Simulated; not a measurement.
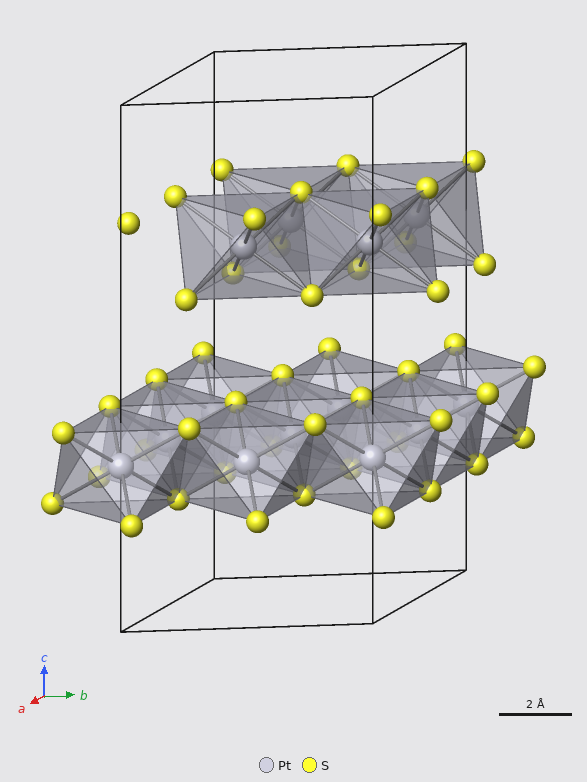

Figure 1. The starting structure (polyhedral view of the 2 × 2 repeat of the cell, with the vacuum cut short, seen slightly off an axis; polyhedra are completed across the faces of the cell). An atom can appear more than once, as a periodic image.

**Geometry relaxation of PtS₂ (part 1 of 2)**

- system: PtS₂ (slab, 6 atoms in the cell)
- method: DFT PBE+D3(BJ), scalar-relativistic, plane waves, PAW, PAW set soft_1, no spin polarisation

The input holds or restrains some coordinates. Forces given for the steps count only the free coordinates.

Input file:
```yaml
crystal:
  lattice:
    - [3.5413052833, 0.0, 0.0]
    - [-1.7706526417, 3.0668603379, 0.0]
    - [0.0, 0.0, 22.467755712]
  atoms:
    - { symbol: Pt, position: [0.0, 0.0, 0.2556491135] }
    - { symbol: S, position: [0.3333333333, 0.6666666667, 0.3106237886] }
    - { symbol: S, position: [0.6666666667, 0.3333333333, 0.2002870272] }
    - { symbol: Pt, position: [1.1666666667, 1.6666666667, 0.5031415986] }
    - { symbol: S, position: [0.8333333333, 1.0, 0.5585028972] }
    - { symbol: S, position: [0.5, 1.3333333333, 0.448166459] }
basis:
  ecutwfc: 420
kpoints:
  mp_grid: { grid: [9, 9, 1] }
hamiltonian:
  xc: pbe
  pseudopotentials: { kind: paw, paw: { folder: soft_1 } }
  dispersion: d3bj
scf:
  occupations: { method: gaussian, width: 0.05 }
output:
  forces: true
  eigenvalues: true
relax:
  adjacent_minimum: "off"
  f_tol: 0.003
  max_steps: 20
  constraints: [{ site: 2 }, { sites: [0, 1, 3, 4, 5], fix: xy }]
efield:
  axis: 3
  dipole_correction: true
  ramp_width: 0.04
```

Run as:
```bash
dft run input.yaml --threads 1 --pin off --max-ram 3072MiB --backend cpu --events-out ev --progress --plain --runs-dir out
```

Log:
```
Engine: dft, aarch64-unknown-linux-gnu
Pseudopotentials: kind: paw
Pseudopotential: Pt, paw, valence charge 18, recommended cutoff 420 eV (normal), [file]
Pseudopotential: S, paw, valence charge 6, recommended cutoff 420 eV (normal), [file]
Functional definition: PBE
  parameter kappa = 0.804
  parameter beta = 0.06672455060314922
  exchange = pbe_x(kappa = kappa, mu = beta*pi^2/3)
  correlation = pbe_c(beta = beta)
Crystal: 6 atoms, lattice volume = 244.015 Å³
Basis set: ecut = 420 eV, 4713 PW (Γ), exchange–correlation on 48×48×320 points (8 copies of the dense FFT grid, shifted against one another)
Bands: 36, of which v1, the nominal top of the filled ones, is band 30 counted from 1 (29 counted from 0)
Symmetry: 1 space group operations
Space group: P1 (ITA 1), of the structure as read, at distance tolerance 6.2e-5 Å
k-points: 41 of 81 (time reversal used)
Non-local potential: Pt, projectors of the file, l = 0: 3, l = 1: 2, l = 2: 2, l = 3: 1
Non-local potential: S, projectors of the file, l = 0: 2, l = 1: 2, l = 2: 1
PAW form: soft (Blöchl's): semilocal exchange-correlation on the pseudo side does not see the compensation charge
PAW one-centre angular grid: Pt, 590 points (default); XC on 64 Gauss nodes
PAW one-centre angular grid: S, 110 points (default); XC on 64 Gauss nodes
Initial density: superposition of atomic densities (neutral atoms: chi_scale 0, normalization atom)
Initial wavefunctions: pseudopotential atomic-orbital guess
Functional: x = pbe(κ = 0.804, μ = 0.2195149727645171), c = pbe(β = 0.06672455060314922)
SCF iter   1: F=—  HF=-28664.461346 eV  |F-HF|=—  |Δ(HF+E_count)|=         —  Δρ=6.92e-2  dr2=1.43e1  ethr=3.10e-3  p=-0.000 e·Å  D=-3.68e-6 V/Å  ΔV_dip=0.00 eV  dr2_dipole=6.67e-5  V_vac-E_F(+/−)=4.77/4.77 eV  ⟨swp⟩=11.8  Hψ=8452  notcnv=0
efield: sawtooth ramp at fractional position 0.8594 (placed from the atoms, in the widest stretch of the axis that holds none; the zero of the levels goes with the place), width 0.0400; the density the first Hamiltonian is built on has a dipole p = -0.000 e·Å; the dipole correction subtracts the counter field D = -3.68e-6 V/Å, which shifts the + side's vacuum level by +0.00 eV against the − side's; the planar-averaged density in the ramp window peaks in size at 5.5e-6 e/Å³
preconditioner: auto → Resta (q_TF=auto, 2.159 Å⁻¹)  ε∞=4.4  [insulator: Δε(μ)=1.469 eV  Ē_g=8.509 eV  σ=0.050 eV  W_gap=1.00  n_scr=44 (ndim 8)  ℏωp=15.8 eV  f_vac=0.500  D(μ)=0.00/eV (n_scr^D=0)  ε∞_Penn≈4.4  vacuum switching on, ρ_ref=5.3e-3 e/Å³]
SCF iter   2: F=—  HF=-28662.254141 eV  |F-HF|=—  |Δ(HF+E_count)|=    2.21e0  Δρ=2.71e-2  dr2=2.46e0  ethr=3.10e-3  p=0.002 e·Å  D=1.14e-3 V/Å  ΔV_dip=-0.03 eV  dr2_dipole=5.22e-6  V_vac-E_F(+/−)=5.73/5.76 eV  ⟨swp⟩=3.6  Hψ=3919  notcnv=0  defer=82
SCF iter   3: F=—  HF=-28661.811296 eV  |F-HF|=—  |Δ(HF+E_count)|=   4.43e-1  Δρ=1.30e-2  dr2=1.53e-1  ethr=3.10e-3  p=0.001 e·Å  D=9.21e-4 V/Å  ΔV_dip=-0.02 eV  dr2_dipole=2.10e-5  V_vac-E_F(+/−)=5.48/5.50 eV  ⟨swp⟩=2.8  Hψ=2518  notcnv=0  defer=82
SCF iter   4: F=—  HF=-28661.802827 eV  |F-HF|=—  |Δ(HF+E_count)|=   8.47e-3  Δρ=1.29e-3  dr2=1.16e-2  ethr=2.56e-4  p=0.004 e·Å  D=3.21e-3 V/Å  ΔV_dip=-0.07 eV  dr2_dipole=2.69e-4  V_vac-E_F(+/−)=5.33/5.40 eV  ⟨swp⟩=2.5  Hψ=2407  notcnv=0  defer=82
SCF iter   5: F=—  HF=-28661.803185 eV  |F-HF|=—  |Δ(HF+E_count)|=   3.57e-4  Δρ=8.61e-4  dr2=9.15e-3  ethr=1.93e-5  p=0.001 e·Å  D=5.07e-4 V/Å  ΔV_dip=-0.01 eV  dr2_dipole=3.87e-4  V_vac-E_F(+/−)=5.31/5.32 eV  ⟨swp⟩=2.2  Hψ=2094  notcnv=0  defer=82
SCF iter   6: F=—  HF=-28661.802649 eV  |F-HF|=—  |Δ(HF+E_count)|=   5.36e-4  Δρ=2.81e-4  dr2=2.29e-4  ethr=1.52e-5  p=0.003 e·Å  D=2.03e-3 V/Å  ΔV_dip=-0.05 eV  dr2_dipole=2.61e-9  V_vac-E_F(+/−)=5.31/5.36 eV  ⟨swp⟩=1.6  Hψ=1478  notcnv=0  defer=82
SCF iter   7: F=—  HF=-28661.802924 eV  |F-HF|=—  |Δ(HF+E_count)|=   2.75e-4  Δρ=1.14e-4  dr2=1.08e-4  ethr=3.82e-7  p=0.002 e·Å  D=1.76e-3 V/Å  ΔV_dip=-0.04 eV  dr2_dipole=9.31e-6  V_vac-E_F(+/−)=5.31/5.35 eV  ⟨swp⟩=2.5  Hψ=2489  notcnv=0  defer=82
SCF iter   8: F=—  HF=-28661.802941 eV  |F-HF|=—  |Δ(HF+E_count)|=   1.72e-5  Δρ=7.07e-5  dr2=4.80e-5  ethr=1.79e-7  p=0.003 e·Å  D=2.26e-3 V/Å  ΔV_dip=-0.05 eV  dr2_dipole=1.35e-5  V_vac-E_F(+/−)=5.30/5.35 eV  ⟨swp⟩=2.3  Hψ=1995  notcnv=0  defer=82
SCF iter   9: F=—  HF=-28661.802939 eV  |F-HF|=—  |Δ(HF+E_count)|=   2.01e-6  Δρ=1.79e-5  dr2=1.44e-6  ethr=8.00e-8  p=0.003 e·Å  D=1.94e-3 V/Å  ΔV_dip=-0.04 eV  dr2_dipole=2.36e-7  V_vac-E_F(+/−)=5.30/5.34 eV  ⟨swp⟩=2.4  Hψ=1857  notcnv=0  defer=82
SCF iter  10: F=—  HF=-28661.802940 eV  |F-HF|=—  |Δ(HF+E_count)|=   6.57e-7  Δρ=9.43e-6  dr2=4.27e-7  ethr=3.75e-10  p=0.003 e·Å  D=1.98e-3 V/Å  ΔV_dip=-0.04 eV  dr2_dipole=3.92e-9  V_vac-E_F(+/−)=5.30/5.34 eV  ⟨swp⟩=16.4  Hψ=8295  notcnv=0
SCF iter  11: F=-28661.802940 eV  HF=-28661.802940 eV  |F-HF|=3.22e-8  |Δ(HF+E_count)|=   8.66e-8  Δρ=4.77e-6  dr2=7.68e-8  ethr=3.75e-10  p=0.003 e·Å  D=1.98e-3 V/Å  ΔV_dip=-0.04 eV  dr2_dipole=4.53e-10  V_vac-E_F(+/−)=5.30/5.34 eV  ⟨swp⟩=5.4  Hψ=5870  notcnv=0
SCF 1 converged in 11 iterations: F = -28661.802940 eV  dr2 = 7.68e-8
  greatest PAW one-centre occupation: 1.000 electrons in one spin orbital (limit 2), on the Pt atom at site 0 (counted from 0), in its partial waves of l = 0
relax step   1: F+E_penalty+E_count = -28661.80293963 eV  Δ(F+E_penalty+E_count) = +0.000e0 eV  max|allowed force component| = 7.763e-2 eV/Å  Δτ_max = 0.0000 Å  (11 SCF iters, dr2 threshold 2.25e-7 eV, accepted)
Initial density: handed on by an earlier stage of this run
Initial wavefunctions: those handed on with the density
iter 1 solved again at ethr=3.58e-4 eV; its pass at ethr=3.10e-3 eV (dr2=2.15e-1 eV) is discarded
SCF iter   1: F=—  HF=-28661.814980 eV  |F-HF|=—  |Δ(HF+E_count)|=         —  Δρ=1.74e-2  dr2=2.07e-1  ethr=3.58e-4  p=0.003 e·Å  D=1.98e-3 V/Å  ΔV_dip=-0.04 eV  dr2_dipole=3.94e-4  V_vac-E_F(+/−)=5.25/5.29 eV  ⟨swp⟩=1.9  Hψ=7092  notcnv=0  defer=80
efield: sawtooth ramp at fractional position 0.8594 (handed on by an earlier solve), width 0.0400; the density the first Hamiltonian is built on has a dipole p = 0.003 e·Å; the dipole correction subtracts the counter field D = 1.98e-3 V/Å, which shifts the + side's vacuum level by -0.04 eV against the − side's; the planar-averaged density in the ramp window peaks in size at 8.1e-6 e/Å³
preconditioner: auto → Resta (q_TF=auto, 2.159 Å⁻¹)  ε∞=4.5  [insulator: Δε(μ)=1.140 eV  Ē_g=8.456 eV  σ=0.050 eV  W_gap=1.00  n_scr=44 (ndim 8)  ℏωp=15.8 eV  f_vac=0.516  D(μ)=0.00/eV (n_scr^D=0)  ε∞_Penn≈4.5  vacuum switching on, ρ_ref=5.2e-3 e/Å³]
SCF iter   2: F=—  HF=-28661.810564 eV  |F-HF|=—  |Δ(HF+E_count)|=   4.42e-3  Δρ=9.28e-3  dr2=5.93e-2  ethr=3.45e-4  p=-0.001 e·Å  D=-8.06e-4 V/Å  ΔV_dip=0.02 eV  dr2_dipole=1.00e-3  V_vac-E_F(+/−)=5.33/5.32 eV  ⟨swp⟩=2.2  Hψ=2043  notcnv=0  defer=80
SCF iter   3: F=—  HF=-28661.820018 eV  |F-HF|=—  |Δ(HF+E_count)|=   9.45e-3  Δρ=2.86e-3  dr2=6.05e-2  ethr=9.88e-5  p=0.011 e·Å  D=8.22e-3 V/Å  ΔV_dip=-0.18 eV  dr2_dipole=5.01e-3  V_vac-E_F(+/−)=5.14/5.32 eV  ⟨swp⟩=2.4  Hψ=2339  notcnv=0  defer=80
SCF iter   4: F=—  HF=-28661.814828 eV  |F-HF|=—  |Δ(HF+E_count)|=   5.19e-3  Δρ=6.92e-4  dr2=2.06e-3  ethr=9.88e-5  p=0.003 e·Å  D=2.12e-3 V/Å  ΔV_dip=-0.05 eV  dr2_dipole=2.04e-4  V_vac-E_F(+/−)=5.27/5.32 eV  ⟨swp⟩=2.0  Hψ=1639  notcnv=0  defer=80
SCF iter   5: F=—  HF=-28661.814727 eV  |F-HF|=—  |Δ(HF+E_count)|=   1.01e-4  Δρ=2.99e-4  dr2=3.30e-4  ethr=3.43e-6  p=0.005 e·Å  D=3.44e-3 V/Å  ΔV_dip=-0.08 eV  dr2_dipole=3.05e-5  V_vac-E_F(+/−)=5.25/5.33 eV  ⟨swp⟩=2.0  Hψ=2242  notcnv=0  defer=80
SCF iter   6: F=—  HF=-28661.814755 eV  |F-HF|=—  |Δ(HF+E_count)|=   2.81e-5  Δρ=9.70e-5  dr2=7.72e-5  ethr=5.51e-7  p=0.004 e·Å  D=2.71e-3 V/Å  ΔV_dip=-0.06 eV  dr2_dipole=9.56e-6  V_vac-E_F(+/−)=5.25/5.32 eV  ⟨swp⟩=2.0  Hψ=2173  notcnv=0  defer=81
SCF iter   7: F=—  HF=-28661.814753 eV  |F-HF|=—  |Δ(HF+E_count)|=   2.13e-6  Δρ=4.70e-5  dr2=7.05e-6  ethr=1.29e-7  p=0.004 e·Å  D=3.00e-3 V/Å  ΔV_dip=-0.07 eV  dr2_dipole=1.64e-6  V_vac-E_F(+/−)=5.25/5.32 eV  ⟨swp⟩=2.2  Hψ=1826  notcnv=0  defer=81
SCF iter   8: F=—  HF=-28661.814757 eV  |F-HF|=—  |Δ(HF+E_count)|=   3.71e-6  Δρ=1.53e-5  dr2=8.20e-7  ethr=1.18e-8  p=0.004 e·Å  D=2.86e-3 V/Å  ΔV_dip=-0.06 eV  dr2_dipole=3.12e-8  V_vac-E_F(+/−)=5.25/5.32 eV  ⟨swp⟩=2.0  Hψ=2193  notcnv=0  defer=81
SCF iter   9: F=-28661.814757 eV  HF=-28661.814757 eV  |F-HF|=7.42e-8  |Δ(HF+E_count)|=   7.06e-7  Δρ=6.86e-6  dr2=2.07e-7  ethr=6.28e-10  p=0.004 e·Å  D=2.82e-3 V/Å  ΔV_dip=-0.06 eV  dr2_dipole=1.49e-9  V_vac-E_F(+/−)=5.25/5.32 eV  ⟨swp⟩=13.9  Hψ=7488  notcnv=0
SCF 2 converged in 9 iterations: F = -28661.814757 eV  dr2 = 2.07e-7
  greatest PAW one-centre occupation: 1.000 electrons in one spin orbital (limit 2), on the Pt atom at site 3 (counted from 0), in its partial waves of l = 0
relax step   2: F+E_penalty+E_count = -28661.81475736 eV  Δ(F+E_penalty+E_count) = -1.182e-2 eV  max|allowed force component| = 9.075e-2 eV/Å  Δτ_max = 0.1913 Å  (9 SCF iters, dr2 threshold 3.77e-7 eV, accepted)
SCF iter   1: F=—  HF=-28661.819703 eV  |F-HF|=—  |Δ(HF+E_count)|=         —  Δρ=8.66e-3  dr2=4.95e-2  ethr=7.93e-4  p=0.004 e·Å  D=2.82e-3 V/Å  ΔV_dip=-0.06 eV  dr2_dipole=2.75e-4  V_vac-E_F(+/−)=5.23/5.29 eV  ⟨swp⟩=4.1  Hψ=3761  notcnv=0  defer=82
efield: sawtooth ramp at fractional position 0.8594 (handed on by an earlier solve), width 0.0400; the density the first Hamiltonian is built on has a dipole p = 0.004 e·Å; the dipole correction subtracts the counter field D = 2.82e-3 V/Å, which shifts the + side's vacuum level by -0.06 eV against the − side's; the planar-averaged density in the ramp window peaks in size at 6.3e-6 e/Å³
preconditioner: auto → Resta (q_TF=auto, 2.159 Å⁻¹)  ε∞=4.5  [insulator: Δε(μ)=1.091 eV  Ē_g=8.480 eV  σ=0.050 eV  W_gap=1.00  n_scr=44 (ndim 8)  ℏωp=15.8 eV  f_vac=0.519  D(μ)=0.00/eV (n_scr^D=0)  ε∞_Penn≈4.5  vacuum switching on, ρ_ref=5.2e-3 e/Å³]
SCF iter   2: F=—  HF=-28661.815959 eV  |F-HF|=—  |Δ(HF+E_count)|=   3.74e-3  Δρ=4.68e-3  dr2=1.52e-2  ethr=8.26e-5  p=0.001 e·Å  D=5.55e-4 V/Å  ΔV_dip=-0.01 eV  dr2_dipole=5.80e-4  V_vac-E_F(+/−)=5.28/5.29 eV  ⟨swp⟩=2.0  Hψ=2603  notcnv=0  defer=82
SCF iter   3: F=—  HF=-28661.817826 eV  |F-HF|=—  |Δ(HF+E_count)|=   1.87e-3  Δρ=1.46e-3  dr2=1.42e-2  ethr=2.53e-5  p=0.009 e·Å  D=6.82e-3 V/Å  ΔV_dip=-0.15 eV  dr2_dipole=2.49e-3  V_vac-E_F(+/−)=5.16/5.32 eV  ⟨swp⟩=2.0  Hψ=2017  notcnv=0  defer=82
SCF iter   4: F=—  HF=-28661.816628 eV  |F-HF|=—  |Δ(HF+E_count)|=   1.20e-3  Δρ=3.59e-4  dr2=5.09e-4  ethr=2.37e-5  p=0.004 e·Å  D=2.68e-3 V/Å  ΔV_dip=-0.06 eV  dr2_dipole=7.04e-5  V_vac-E_F(+/−)=5.23/5.29 eV  ⟨swp⟩=1.9  Hψ=1557  notcnv=0  defer=82
SCF iter   5: F=—  HF=-28661.816638 eV  |F-HF|=—  |Δ(HF+E_count)|=   9.62e-6  Δρ=1.63e-4  dr2=1.00e-4  ethr=8.48e-7  p=0.005 e·Å  D=3.47e-3 V/Å  ΔV_dip=-0.08 eV  dr2_dipole=8.48e-6  V_vac-E_F(+/−)=5.23/5.30 eV  ⟨swp⟩=2.0  Hψ=2306  notcnv=0  defer=82
SCF iter   6: F=—  HF=-28661.816635 eV  |F-HF|=—  |Δ(HF+E_count)|=   3.26e-6  Δρ=7.91e-5  dr2=5.09e-5  ethr=1.67e-7  p=0.004 e·Å  D=2.99e-3 V/Å  ΔV_dip=-0.07 eV  dr2_dipole=2.79e-6  V_vac-E_F(+/−)=5.23/5.30 eV  ⟨swp⟩=2.0  Hψ=2088  notcnv=0  defer=82
SCF iter   7: F=—  HF=-28661.816630 eV  |F-HF|=—  |Δ(HF+E_count)|=   4.54e-6  Δρ=2.72e-5  dr2=2.36e-6  ethr=8.49e-8  p=0.004 e·Å  D=3.15e-3 V/Å  ΔV_dip=-0.07 eV  dr2_dipole=2.61e-7  V_vac-E_F(+/−)=5.23/5.30 eV  ⟨swp⟩=2.1  Hψ=1713  notcnv=0  defer=82
SCF iter   8: F=-28661.816631 eV  HF=-28661.816631 eV  |F-HF|=1.32e-7  |Δ(HF+E_count)|=   5.09e-7  Δρ=1.08e-5  dr2=4.18e-7  ethr=8.58e-10  p=0.004 e·Å  D=3.09e-3 V/Å  ΔV_dip=-0.07 eV  dr2_dipole=3.54e-10  V_vac-E_F(+/−)=5.23/5.30 eV  ⟨swp⟩=15.8  Hψ=8586  notcnv=0
SCF 3 converged in 8 iterations: F = -28661.816631 eV  dr2 = 4.18e-7
relax step   3: F+E_penalty+E_count = -28661.81663095 eV  Δ(F+E_penalty+E_count) = -1.874e-3 eV  max|allowed force component| = 4.845e-2 eV/Å  Δτ_max = 0.0919 Å  (8 SCF iters, dr2 threshold 5.15e-7 eV, accepted)
SCF iter   1: F=—  HF=-28661.816857 eV  |F-HF|=—  |Δ(HF+E_count)|=         —  Δρ=8.70e-4  dr2=5.36e-4  ethr=9.56e-6  p=0.004 e·Å  D=3.09e-3 V/Å  ΔV_dip=-0.07 eV  dr2_dipole=3.40e-8  V_vac-E_F(+/−)=5.23/5.30 eV  ⟨swp⟩=2.0  Hψ=3198  notcnv=0  defer=82
efield: sawtooth ramp at fractional position 0.8594 (handed on by an earlier solve), width 0.0400; the density the first Hamiltonian is built on has a dipole p = 0.004 e·Å; the dipole correction subtracts the counter field D = 3.09e-3 V/Å, which shifts the + side's vacuum level by -0.07 eV against the − side's; the planar-averaged density in the ramp window peaks in size at 6.8e-6 e/Å³
preconditioner: auto → Resta (q_TF=auto, 2.159 Å⁻¹)  ε∞=4.5  [insulator: Δε(μ)=1.104 eV  Ē_g=8.483 eV  σ=0.050 eV  W_gap=1.00  n_scr=44 (ndim 8)  ℏωp=15.8 eV  f_vac=0.518  D(μ)=0.00/eV (n_scr^D=0)  ε∞_Penn≈4.5  vacuum switching on, ρ_ref=5.2e-3 e/Å³]
SCF iter   2: F=—  HF=-28661.816818 eV  |F-HF|=—  |Δ(HF+E_count)|=   3.87e-5  Δρ=4.72e-4  dr2=1.60e-4  ethr=8.94e-7  p=0.004 e·Å  D=3.06e-3 V/Å  ΔV_dip=-0.07 eV  dr2_dipole=6.74e-7  V_vac-E_F(+/−)=5.23/5.30 eV  ⟨swp⟩=2.0  Hψ=2512  notcnv=0  defer=82
SCF iter   3: F=—  HF=-28661.816835 eV  |F-HF|=—  |Δ(HF+E_count)|=   1.69e-5  Δρ=1.42e-4  dr2=1.68e-4  ethr=2.67e-7  p=0.004 e·Å  D=2.85e-3 V/Å  ΔV_dip=-0.06 eV  dr2_dipole=1.63e-6  V_vac-E_F(+/−)=5.24/5.30 eV  ⟨swp⟩=2.3  Hψ=2107  notcnv=0  defer=82
SCF iter   4: F=—  HF=-28661.816821 eV  |F-HF|=—  |Δ(HF+E_count)|=   1.40e-5  Δρ=3.17e-5  dr2=3.89e-6  ethr=2.67e-7  p=0.004 e·Å  D=2.95e-3 V/Å  ΔV_dip=-0.07 eV  dr2_dipole=9.85e-8  V_vac-E_F(+/−)=5.23/5.30 eV  ⟨swp⟩=1.8  Hψ=1596  notcnv=0  defer=82
SCF iter   5: F=—  HF=-28661.816822 eV  |F-HF|=—  |Δ(HF+E_count)|=   4.59e-7  Δρ=1.67e-5  dr2=9.07e-7  ethr=6.48e-9  p=0.004 e·Å  D=2.92e-3 V/Å  ΔV_dip=-0.07 eV  dr2_dipole=2.28e-8  V_vac-E_F(+/−)=5.23/5.30 eV  ⟨swp⟩=2.1  Hψ=2339  notcnv=0  defer=82
SCF iter   6: F=-28661.816821 eV  HF=-28661.816822 eV  |F-HF|=2.41e-7  |Δ(HF+E_count)|=   6.40e-8  Δρ=4.82e-6  dr2=2.25e-7  ethr=1.11e-9  p=0.004 e·Å  D=2.96e-3 V/Å  ΔV_dip=-0.07 eV  dr2_dipole=4.98e-8  V_vac-E_F(+/−)=5.23/5.30 eV  ⟨swp⟩=12.2  Hψ=7022  notcnv=0
SCF 4 converged in 6 iterations: F = -28661.816821 eV  dr2 = 2.25e-7
relax step   4: F+E_penalty+E_count = -28661.81682128 eV  Δ(F+E_penalty+E_count) = -1.903e-4 eV  max|allowed force component| = 3.949e-3 eV/Å  Δτ_max = 0.0103 Å  (6 SCF iters, dr2 threshold 6.69e-7 eV, accepted)
iter 1 solved again at ethr=3.78e-10 eV; its pass at ethr=3.10e-3 eV (dr2=2.27e-7 eV) is discarded
```

Timing: a run of the PBE+D3(BJ) relaxation behind this (6 atoms in its input) needed 3.4 min on one thread of Arm Neoverse V2, with a peak memory of 0.56 GiB. The host was shared, and the program was a development build.
